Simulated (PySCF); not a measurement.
**SnP⁺ (triplet): changing the method**

Aim: see what other levels and later steps give for SnP⁺ (triplet).

Method: method and basis as typed in the scripts; program: PySCF 2.14.0.

6 further runs of the same task are left out: 1 for a known fault of the program, 5 that didn't finish.

### Step 1. The system as given

SnP⁺ (triplet): 2 atoms, charge 1, spin multiplicity 3.

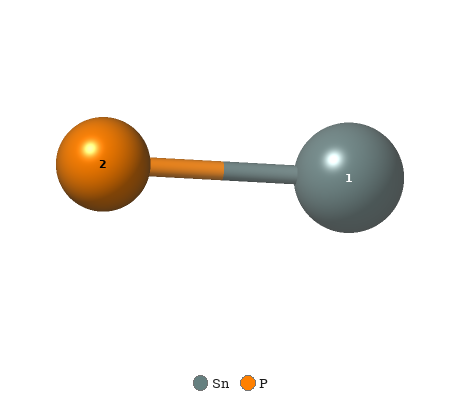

The starting geometry (tin teal, phosphorus orange); atoms are numbered from 1 in the order of the file.

### Step 2. Base script

Contents of input.py:

```python
from pyscf import gto, scf, mp

mol = gto.M(
    atom='Sn 0 0 0; P 0 0 2.641',
    basis='crenbl',
    ecp={'Sn': 'crenbl', 'P': 'crenbl'},
    charge=1,
    spin=2,
    symmetry=True,
    verbose=4,
)
mf = scf.UHF(mol)
mf.kernel()
mp.MP2(mf).kernel()
mf.dip_moment()
print('orbital energies (hartree):', [e[max(0, n-3):n+3].round(4) for e, n in zip(mf.mo_energy, mol.nelec)])
```

Run with:

```sh
$ OMP_NUM_THREADS=1 python input.py
```

The log of this run is left out.

Base result: E(SCF) = -74.093236 Eh, 15 cycles, E(MP2) − E(SCF) = -0.23911 Eh, ⟨S²⟩ = 2.057.

The bond length is a typed value, not an optimised one. The dipole of an ion depends on the origin. The triplet is typed in the script; nothing here shows that it is the ground state.

### Step 3. Stability test

Edit 1 changes step after the SCF: mp2 → stability; point-group symmetry: on → off.

input.py: that of step 2 with these lines changed.

```diff
@@ -1,2 +1,2 @@
-from pyscf import gto, scf, mp
+from pyscf import gto, scf
 
@@ -8,3 +8,2 @@
     spin=2,
-    symmetry=True,
     verbose=4,
@@ -13,3 +12,3 @@
 mf.kernel()
-mp.MP2(mf).kernel()
+mf.stability(internal=True, external=True)
 mf.dip_moment()
```

Run with:

```sh
$ OMP_NUM_THREADS=1 python input.py
```

Log:

```text
PySCF version 2.14.0

[INPUT] verbose = 4
[INPUT] num. atoms = 2
[INPUT] num. electrons = 18
[INPUT] charge = 1
[INPUT] spin (= nelec alpha-beta = 2S) = 2
[INPUT] symmetry False subgroup None
[INPUT] Mole.unit = angstrom
[INPUT] Symbol           X                Y                Z      unit          X                Y                Z       unit  Magmom
[INPUT]  1 Sn     0.000000000000   0.000000000000   0.000000000000 AA    0.000000000000   0.000000000000   0.000000000000 Bohr   0.0
[INPUT]  2 P      0.000000000000   0.000000000000   2.641000000000 AA    0.000000000000   0.000000000000   4.990766694976 Bohr   0.0

nuclear repulsion = 14.0259010845892
number of shells = 18
number of NR pGTOs = 48
number of NR cGTOs = 48
basis = crenbl
ecp = {'Sn': 'crenbl', 'P': 'crenbl'}

******** <class 'pyscf.scf.uhf.UHF'> ********
method = UHF
initial guess = minao
damping factor = 0
level_shift factor = 0
DIIS = <class 'pyscf.scf.diis.CDIIS'>
diis_start_cycle = 1
diis_space = 8
diis_damp = 0
SCF conv_tol = 1e-09
SCF conv_tol_grad = None
SCF max_cycles = 50
direct_scf = True
direct_scf_tol = 1e-13
number electrons alpha = 10  beta = 8
Set gradient conv threshold to 3.16228e-05
init E= -61.3436123472781
[... the frontier-level lines of each cycle are left out ...]

cycle= 1 E= -73.4961661499798  delta_E= -12.2  |g|= 1.09  |ddm|= 3.53

cycle= 2 E= -73.3495978004758  delta_E= 0.147  |g|= 0.835  |ddm|= 4.86
cycle= 3 E= -73.9315038339895  delta_E= -0.582  |g|= 0.328  |ddm|= 3.35
cycle= 4 E= -74.0664897266434  delta_E= -0.135  |g|= 0.0744  |ddm|= 0.499
cycle= 5 E= -74.0822505598157  delta_E= -0.0158  |g|= 0.0367  |ddm|= 0.287
cycle= 6 E= -74.0897952422338  delta_E= -0.00754  |g|= 0.0201  |ddm|= 0.26
cycle= 7 E= -74.092497964977  delta_E= -0.0027  |g|= 0.00912  |ddm|= 0.137
cycle= 8 E= -74.0929760566121  delta_E= -0.000478  |g|= 0.00459  |ddm|= 0.0673
cycle= 9 E= -74.0930851103208  delta_E= -0.000109  |g|= 0.00338  |ddm|= 0.0266
cycle= 10 E= -74.0931968120411  delta_E= -0.000112  |g|= 0.00184  |ddm|= 0.0417
cycle= 11 E= -74.09323418026  delta_E= -3.74e-05  |g|= 0.000502  |ddm|= 0.0337
cycle= 12 E= -74.0932357373677  delta_E= -1.56e-06  |g|= 0.000235  |ddm|= 0.00653
cycle= 13 E= -74.0932358678614  delta_E= -1.3e-07  |g|= 8.48e-05  |ddm|= 0.00108
cycle= 14 E= -74.0932358957398  delta_E= -2.79e-08  |g|= 2.85e-05  |ddm|= 0.000457
cycle= 15 E= -74.0932358996915  delta_E= -3.95e-09  |g|= 6.9e-06  |ddm|= 0.000193
cycle= 16 E= -74.0932358998862  delta_E= -1.95e-10  |g|= 2.44e-06  |ddm|= 4.02e-05
Extra cycle  E= -74.093235899902  delta_E= -1.58e-11  |g|= 1.34e-06  |ddm|= 9.37e-06
converged SCF energy = -74.093235899902  <S^2> = 2.0570167  2S+1 = 3.0377734
uhf_internal: lowest eigs of H = [0.00307521 0.00308978 0.11673083]
<class 'pyscf.scf.uhf.UHF'> wavefunction is stable in the internal stability analysis
uhf_real2complex: lowest eigs of H = [0.02538439 0.02538775 0.08608615]
<class 'pyscf.scf.uhf.UHF'> wavefunction is stable in the real -> complex stability analysis
uhf_external: lowest eigs of H = [6.56085839e-05 3.50259166e-03 4.43027600e-02]
<class 'pyscf.scf.uhf.UHF'> wavefunction is stable in the UHF/UKS -> GHF/GKS stability analysis

WARN: System has nonzero charge 1; the dipole moment is origin-dependent.
Location of origin: [0. 0. 0.]

Dipole moment(X, Y, Z, Debye): -0.00000,  0.00000,  1.15265
orbital energies (hartree): [array([-0.5687, -0.5687, -0.5368, -0.2234, -0.2234, -0.1161]), array([-0.8729, -0.7258, -0.499 , -0.2393, -0.2393, -0.1177])]
```

It took 1.1 s on 1 thread of Intel Xeon 6975P-C, shared host.

Outcome: E(SCF) = -74.093236 Eh (no change), ⟨S²⟩ = 2.057, internal stable; real -> complex stable; UHF/UKS -> GHF/GKS stable.

### Step 4. SCF alone

Edit 2 changes step after the SCF: mp2 → none.

input.py: that of step 2 with these lines changed.

```diff
@@ -1,2 +1,2 @@
-from pyscf import gto, scf, mp
+from pyscf import gto, scf
 
@@ -13,3 +13,2 @@
 mf.kernel()
-mp.MP2(mf).kernel()
 mf.dip_moment()
```

Run with:

```sh
$ OMP_NUM_THREADS=1 python input.py
```

Log:

```text
[lines on the frontier levels of each cycle are left out]
[... 7 set-up lines left out, the same as in an earlier log ...]
[INPUT] symmetry True subgroup None
[... 6 set-up lines left out, the same as in an earlier log ...]
point group symmetry = Coov
symmetry origin: [0.         0.         1.15171539]
symmetry axis x: [1. 0. 0.]
symmetry axis y: [0. 1. 0.]
symmetry axis z: [0. 0. 1.]
num. orbitals of irrep A1 = 18
num. orbitals of irrep E1x = 11
num. orbitals of irrep E1y = 11
num. orbitals of irrep E2x = 4
num. orbitals of irrep E2y = 4
[... 6 set-up lines left out, the same as in an earlier log ...]
******** <class 'pyscf.scf.uhf_symm.SymAdaptedUHF'> ********
method = SymAdaptedUHF
[... 13 set-up lines left out, the same as in an earlier log ...]
Freeze 0 electrons in irreps []
    18 free electrons in irreps A1 E1x E1y E2x E2y
[... 1 set-up line left out, the same as in an earlier log ...]
init E= -61.3436123472781

cycle= 1 E= -73.4961661499798  delta_E= -12.2  |g|= 1.09  |ddm|= 3.53

cycle= 2 E= -73.3495978004759  delta_E= 0.147  |g|= 0.835  |ddm|= 4.86
cycle= 3 E= -73.9133814576461  delta_E= -0.564  |g|= 0.345  |ddm|= 3.35
cycle= 4 E= -74.0622735752468  delta_E= -0.149  |g|= 0.0824  |ddm|= 0.515
cycle= 5 E= -74.0809547925583  delta_E= -0.0187  |g|= 0.0387  |ddm|= 0.298
cycle= 6 E= -74.0893827822541  delta_E= -0.00843  |g|= 0.0214  |ddm|= 0.272
cycle= 7 E= -74.092373493203  delta_E= -0.00299  |g|= 0.00994  |ddm|= 0.14
cycle= 8 E= -74.092944253043  delta_E= -0.000571  |g|= 0.00507  |ddm|= 0.0746
cycle= 9 E= -74.0930590658815  delta_E= -0.000115  |g|= 0.00361  |ddm|= 0.026
cycle= 10 E= -74.0931874059422  delta_E= -0.000128  |g|= 0.00202  |ddm|= 0.0439
cycle= 11 E= -74.093233167398  delta_E= -4.58e-05  |g|= 0.000701  |ddm|= 0.0371
cycle= 12 E= -74.0932358299676  delta_E= -2.66e-06  |g|= 0.000197  |ddm|= 0.00827
cycle= 13 E= -74.0932358904203  delta_E= -6.05e-08  |g|= 6.92e-05  |ddm|= 0.00101
cycle= 14 E= -74.0932358993498  delta_E= -8.93e-09  |g|= 1.56e-05  |ddm|= 0.000424
cycle= 15 E= -74.0932358998711  delta_E= -5.21e-10  |g|= 4.35e-06  |ddm|= 0.000108
Extra cycle  E= -74.0932358998994  delta_E= -2.84e-11  |g|= 2.12e-06  |ddm|= 2.23e-05
converged SCF energy = -74.0932358998994  <S^2> = 2.0570135  2S+1 = 3.0377712

WARN: System has nonzero charge 1; the dipole moment is origin-dependent.
Location of origin: [0. 0. 0.]

Dipole moment(X, Y, Z, Debye):  0.00000,  0.00000,  1.15264
orbital energies (hartree): [array([-0.5687, -0.5687, -0.5368, -0.2234, -0.2234, -0.1161]), array([-0.8729, -0.7258, -0.499 , -0.2393, -0.2393, -0.1177])]
```

Wall time 0.61 s (1 thread of Intel Xeon 6975P-C, shared host).

This run: E(SCF) = -74.093236 Eh (no change), 15 cycles, ⟨S²⟩ = 2.057.

### Step 5. ROHF

Edit 3 changes SCF type: UHF → ROHF.

Contents of input.py:

```python
from pyscf import gto, scf, mp

mol = gto.M(
    atom='Sn 0 0 0; P 0 0 2.641',
    basis='crenbl',
    ecp={'Sn': 'crenbl', 'P': 'crenbl'},
    charge=1,
    spin=2,
    symmetry=True,
    verbose=4,
)
mf = scf.ROHF(mol)
mf.kernel()
mp.MP2(mf).kernel()
mf.dip_moment()
print('orbital energies (hartree):', mf.mo_energy[..., max(0, mol.nelec[1]-3):mol.nelec[0]+3].round(4))
```

Run with:

```sh
$ OMP_NUM_THREADS=1 python input.py
```

Log:

```text
[... 30 set-up lines left out, the same as in an earlier log ...]
******** <class 'pyscf.scf.hf_symm.SymAdaptedROHF'> ********
method = SymAdaptedROHF
[... 12 set-up lines left out, the same as in an earlier log ...]
num. doubly occ = 8  num. singly occ = 2
[... 3 set-up lines left out, the same as in an earlier log ...]
init E= -61.3436123472781
HOMO (E1y) = -0.434705301309426  LUMO (E1y) = -0.311860312084051
cycle= 1 E= -73.4961661499798  delta_E= -12.2  |g|=  1.5  |ddm|= 3.53
HOMO (A1) = -0.469988541290833  LUMO (E1y) = -0.136561915281052
cycle= 2 E= -73.3312559256007  delta_E= 0.165  |g|= 1.11  |ddm|= 4.78
HOMO (E1y) = -0.31702306845995  LUMO (E1y) = -0.195463983379592
cycle= 3 E= -73.7411568125892  delta_E= -0.41  |g|= 0.605  |ddm|= 3.74
HOMO (E1y) = -0.349642639939362  LUMO (E1y) = -0.22124703914181
cycle= 4 E= -74.0622422531369  delta_E= -0.321  |g|= 0.0907  |ddm|= 0.803
HOMO (E1y) = -0.385953186311024  LUMO (E1y) = -0.188908983290071
cycle= 5 E= -74.0827668120931  delta_E= -0.0205  |g|= 0.063  |ddm|= 0.256
HOMO (E1y) = -0.35705720381916  LUMO (E1y) = -0.217177188996901
cycle= 6 E= -74.0874598157176  delta_E= -0.00469  |g|= 0.0512  |ddm|= 0.179
HOMO (E1y) = -0.356042256164581  LUMO (E1y) = -0.213489393644664
cycle= 7 E= -74.0898254346509  delta_E= -0.00237  |g|= 0.012  |ddm|= 0.107
HOMO (E1y) = -0.36028499207751  LUMO (E1y) = -0.209218901494097
cycle= 8 E= -74.0899919192465  delta_E= -0.000166  |g|= 0.0112  |ddm|= 0.0464
HOMO (E1y) = -0.359198574824606  LUMO (E1y) = -0.209722026756848
cycle= 9 E= -74.0901182588754  delta_E= -0.000126  |g|= 0.000913  |ddm|= 0.0251
HOMO (E1y) = -0.359344923407664  LUMO (E1y) = -0.20973571355566
cycle= 10 E= -74.0901190472924  delta_E= -7.88e-07  |g|= 0.000457  |ddm|= 0.00409
HOMO (E1y) = -0.359271911081585  LUMO (E1y) = -0.209819451529513
cycle= 11 E= -74.0901191736238  delta_E= -1.26e-07  |g|= 0.000114  |ddm|= 0.00106
HOMO (E1y) = -0.35925784407357  LUMO (E1y) = -0.209843019220513
cycle= 12 E= -74.0901191891787  delta_E= -1.56e-08  |g|= 8.22e-06  |ddm|= 0.000276
HOMO (E1y) = -0.359257842297419  LUMO (E1y) = -0.209842989705849
cycle= 13 E= -74.0901191894348  delta_E= -2.56e-10  |g|= 1.97e-06  |ddm|= 6.43e-05
HOMO (E1y) = -0.359258425362278  LUMO (E1y) = -0.209843055043196
Extra cycle  E= -74.0901191894473  delta_E= -1.24e-11  |g|= 2.34e-06  |ddm|= 1e-05
converged SCF energy = -74.0901191894473

WARN: RMP2 method does not support ROHF method. ROHF object is converted to UHF object and UMP2 method is called.

******** <class 'pyscf.mp.ump2.UMP2'> ********
nocc = (np.int64(10), np.int64(8)), nmo = (48, 48)
E(UMP2) = -74.3313861722984  E_corr = -0.241266982851155
E(SCS-UMP2) = -74.3216665951421  E_corr = -0.231547405694844
E_corr(same-spin) = -0.0668918927613949
E_corr(oppo-spin) = -0.174375090089761

WARN: System has nonzero charge 1; the dipole moment is origin-dependent.
Location of origin: [0. 0. 0.]

Dipole moment(X, Y, Z, Debye):  0.00000,  0.00000,  1.15386
orbital energies (hartree): [-0.9469 -0.748  -0.5167 -0.3593 -0.3593 -0.2098 -0.2098 -0.1062]
```

Run time: 0.67 s. Hardware: 1 thread of Intel Xeon 6975P-C, shared host.

Outcome: E(SCF) = -74.090119 Eh (+0.0848 eV from the base), 13 cycles, E(MP2) − E(SCF) = -0.24127 Eh.

On these ROHF orbitals the MP2 class gives a UMP2 expression without the singles term, not ROMP2.

### Step 6. All runs together

```csv
run,E(SCF) (hartree),from base (eV),cycles,"gap, α spin (eV)",after the SCF
base,-74.093236,0,15,8.53,MP2 correlation -6.507 eV
stability test,-74.093236,0.0000,16,8.53,stable
SCF alone,-74.093236,0.0000,15,8.53,n/a
ROHF,-74.090119,+0.0848,13,n/a,MP2 correlation -6.565 eV
```

Wall time on 1 thread of Intel Xeon 6975P-C, shared host, start-up included: base 0.74 s; stability test 1.1 s; SCF alone 0.61 s; ROHF 0.67 s.

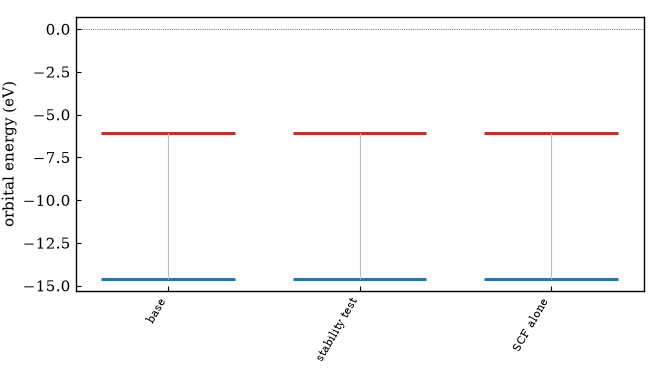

Frontier levels by run: filled blue, empty red. Open-shell runs show the α spin alone.

Total energies from different bases, Hamiltonians or methods carry different errors, so properties are taken as differences within one set-up.
